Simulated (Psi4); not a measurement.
CH$_{6}$AlNO (charge +1): energy and gradient calculation

CH$_{6}$AlNO, charge +1, multiplicity 2, computed with PBE/6-31G*, UKS (Psi4 1.11).

The run did not end well. The geometry is that of the parent species in another charge or spin state. The geometry comes from this level: PBE0-D4/def2-TZVP.

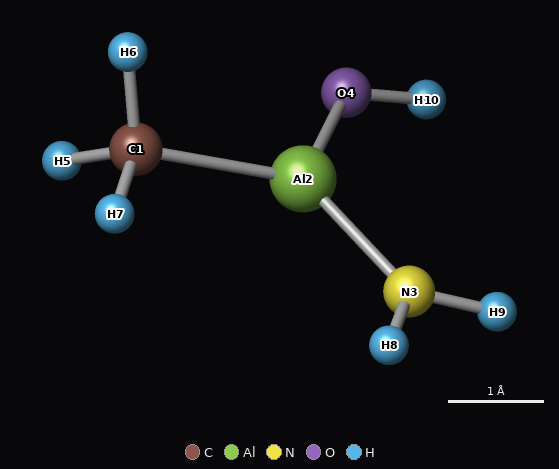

*The input geometry (ball-and-stick view, seen at a tilt; atoms are numbered from 1 in the order of the input). Sticks mark near contacts.*

Bond lengths as drawn: Al–C 1.94 Å, Al–N 1.77 Å, Al–O 1.70 Å, C–H 1.09 Å, H–N 1.01 Å and H–O 0.95 Å.

**The input (run.py)**
```python
import psi4

psi4.set_memory('2200 MB')
psi4.set_num_threads(1)
psi4.core.set_output_file('run.log', False)

with open('ch6alno.xyz') as f:
    atoms = ''.join(f.readlines()[2:])
m = psi4.geometry('1 2\n' + atoms + 'symmetry c1\nno_reorient\nno_com')

options = {'basis': '6-31G*', 'reference': 'uks', 'puream': True, 'e_convergence': 1e-09, 'd_convergence': 1e-06, 'scf_type': 'pk', 'dft_radial_points': 99, 'dft_spherical_points': 590, 'maxiter': 100, 'soscf': True, 'soscf_start_convergence': 0.001}
psi4.set_options(options)

E, wfn = psi4.gradient('pbe', return_wfn=True)
psi4.oeprop(wfn, 'MAYER_INDICES', 'DIPOLE', 'MULLIKEN_CHARGES', title='PBE')
print('gradient / Eh bohr^-1')
print(E.np.round(6))
print(f'energy = {wfn.energy():.10f} Eh')
```

**File ch6alno.xyz**
```
10
CH6AlNO
C     -1.256300     1.059400    -0.079900
Al     0.360100    -0.011800    -0.153900
N      0.497500    -1.553400     0.706800
O      1.665800     0.571500    -1.074400
H     -1.627800     1.276900    -1.085300
H     -1.064700     2.023600     0.399900
H     -2.058000     0.565600     0.474700
H     -0.239800    -1.950800     1.265800
H      1.301300    -2.159000     0.719500
H      2.504900     0.126700    -1.170100
```

Command:
```bash
python run.py
```

**What the program printed**
```
gradient() will perform analytic gradient computation.

   => Loading Basis Set <=

    Name: 6-31G*
    Role: ORBITAL
    Keyword: BASIS

         ---------------------------------------------------------
                                   SCF
                              UKS Reference
                        1 Threads,   2098 MiB Core
         ---------------------------------------------------------

  ==> Geometry <==

    Molecular point group: c1
    Full point group: C1

    Geometry (in Angstrom), charge = 1, multiplicity = 2:

       Center              X                  Y                   Z               Mass
    ------------   -----------------  -----------------  -----------------  -----------------
         C           -1.256300000000     1.059400000000    -0.079900000000    12.000000000000
         AL           0.360100000000    -0.011800000000    -0.153900000000    26.981538530000
         N            0.497500000000    -1.553400000000     0.706800000000    14.003074004430
         O            1.665800000000     0.571500000000    -1.074400000000    15.994914619570
         H           -1.627800000000     1.276900000000    -1.085300000000     1.007825032230
         H           -1.064700000000     2.023600000000     0.399900000000     1.007825032230
         H           -2.058000000000     0.565600000000     0.474700000000     1.007825032230
         H           -0.239800000000    -1.950800000000     1.265800000000     1.007825032230
         H            1.301300000000    -2.159000000000     0.719500000000     1.007825032230
         H            2.504900000000     0.126700000000    -1.170100000000     1.007825032230

  Running in c1 symmetry.

  Rotational constants: A =      0.19721  B =      0.16703  C =      0.09197 [cm^-1]
  Rotational constants: A =   5912.23392  B =   5007.50773  C =   2757.11681 [MHz]
  Nuclear repulsion =  157.806078875420610

  Charge       = 1
  Multiplicity = 2
  Electrons    = 39
  Nalpha       = 20
  Nbeta        = 19

  ==> Algorithm <==

  SCF Algorithm Type is PK.
  DIIS enabled.
  MOM disabled.
  Fractional occupation disabled.
  Guess Type is SAD.
  Energy threshold   = 1.00e-09
  Density threshold  = 1.00e-06
  Integral threshold = 1.00e-12

  ==> Primary Basis <==

  Basis Set: 6-31G*
    Blend: 6-31G*
    Number of shells: 38
    Number of basis functions: 72
    Number of Cartesian functions: 76
    Spherical Harmonics?: true
    Max angular momentum: 2

  ==> DFT Potential <==

   => LibXC <=

    Version 7.1.2

   => Composite Functional: PBE <=

    PBE GGA Exchange-Correlation Functional

    Deriv               =              1
    GGA                 =           TRUE
    Meta                =          FALSE

    Exchange Hybrid     =          FALSE
    MP2 Hybrid          =          FALSE

   => Exchange Functionals <=

    1.0000     XC_GGA_X_PBE

   => Correlation Functionals <=

    1.0000     XC_GGA_C_PBE

   => LibXC Density Thresholds  <==

    XC_GGA_C_PBE:  1.00E-12
    XC_GGA_X_PBE:  1.00E-15

   => Molecular Quadrature <=

    Radial Scheme          =       TREUTLER
    Pruning Scheme         =           NONE
    Nuclear Scheme         =       TREUTLER

    Blocking Scheme        =         OCTREE
    BS radius alpha        =              1
    Pruning alpha          =              1
    Radial Points          =             99
    Spherical Points       =            590
    Total Points           =         555421
    Total Blocks           =           3903
    Max Points             =            256
    Max Functions          =             71
    Weights Tolerance      =       1.00E-15

  ==> Integral Setup <==

  Using in-core PK algorithm.
   Calculation information:
      Number of atoms:                  10
      Number of AO shells:              38
      Number of primitives:             96
      Number of atomic orbitals:        76
      Number of basis functions:        72

      Integral cutoff                 1.00e-12
      Number of threads:                 1

  Performing in-core PK
  Using 6909012 doubles for integral storage.
  We computed 250050 shell quartets total.
  Whereas there are 274911 unique shell quartets.

  ==> DiskJK: Disk-Based J/K Matrices <==

    J tasked:                  Yes
    K tasked:                   No
    wK tasked:                  No
    Memory [MiB]:              667
    Schwarz Cutoff:          1E-12

  Cached 100.0% of DFT collocation blocks in 0.885 [GiB].

  Minimum eigenvalue in the overlap matrix is 1.7589799975E-02.
  Reciprocal condition number of the overlap matrix is 3.6780060696E-03.
    Using symmetric orthogonalization.

  ==> Pre-Iterations <==

  SCF Guess: Superposition of Atomic Densities via on-the-fly atomic UHF (no occupation information).

   -------------------------
    Irrep   Nso     Nmo
   -------------------------
     A         72      72
   -------------------------
    Total      72      72
   -------------------------

  ==> Iterations <==

                        Total Energy        Delta E     RMS |[F,P]|

   @UKS iter SAD:  -413.04072665090257   -4.13041e+02   0.00000e+00
   @UKS iter   1:  -412.90037351145088    1.40353e-01   1.56671e-02 DIIS/ADIIS
   @UKS iter   2:  -409.63083192754704    3.26954e+00   3.40733e-02 DIIS/ADIIS
   @UKS iter   3:  -413.18533523865733   -3.55450e+00   1.03284e-02 DIIS/ADIIS
   @UKS iter   4:  -413.14322648365334    4.21088e-02   1.04878e-02 DIIS/ADIIS
   @UKS iter   5:  -413.45866826535098   -3.15442e-01   3.31649e-03 DIIS/ADIIS
   @UKS iter   6:  -413.30773099232817    1.50937e-01   6.47135e-03 DIIS/ADIIS
   @UKS iter   7:  -413.47656259744531   -1.68832e-01   2.58981e-03 DIIS/ADIIS
   @UKS iter   8:  -413.36396810210766    1.12594e-01   4.95865e-03 DIIS/ADIIS
   @UKS iter   9:  -413.48783233086834   -1.23864e-01   1.64653e-03 DIIS/ADIIS
[... 81 lines of further cycles ...]
   @UKS iter  91:  -413.33135240702279    1.34357e-03   5.80437e-03 DIIS/ADIIS
   @UKS iter  92:  -413.32986471663969    1.48769e-03   5.83662e-03 DIIS/ADIIS
   @UKS iter  93:  -413.32984470741837    2.00092e-05   5.83858e-03 DIIS/ADIIS
   @UKS iter  94:  -413.34317451428637   -1.33298e-02   5.51191e-03 DIIS/ADIIS
   @UKS iter  95:  -413.34308730782578    8.72065e-05   5.51631e-03 DIIS/ADIIS
   @UKS iter  96:  -413.33746708447256    5.62022e-03   5.63102e-03 DIIS/ADIIS
   @UKS iter  97:  -413.34401556938894   -6.54848e-03   5.47385e-03 DIIS/ADIIS
   @UKS iter  98:  -413.46240086135157   -1.18385e-01   3.42021e-03 DIIS/ADIIS
   @UKS iter  99:  -413.40232964328595    6.00712e-02   5.13919e-03 DIIS/ADIIS
   @UKS iter 100:  -413.46109319041136   -5.87635e-02   3.14690e-03 DIIS/ADIIS

PsiException: Could not converge SCF iterations in 100 iterations.

  Failed to converge.
```

**Standard output**
```
psi4.driver.p4util.exceptions.SCFConvergenceError: Could not converge SCF iterations in 100 iterations.
```

**Outcome**

```json
{"quantity": "outcome", "value": "not converged"}
{"quantity": "hardware", "value": "1 thread of Intel Xeon @ 2.50GHz (Skylake/Cascade Lake), 160 GiB of memory available, shared host"}
{"quantity": "wall time", "value": "3.2 min"}
{"quantity": "peak memory", "value": "1.2 GiB"}
```

The run did not converge: “psi4.driver.p4util.exceptions.SCFConvergenceError: Could not converge SCF iterations in 100 iterations.” Its last values are not results.
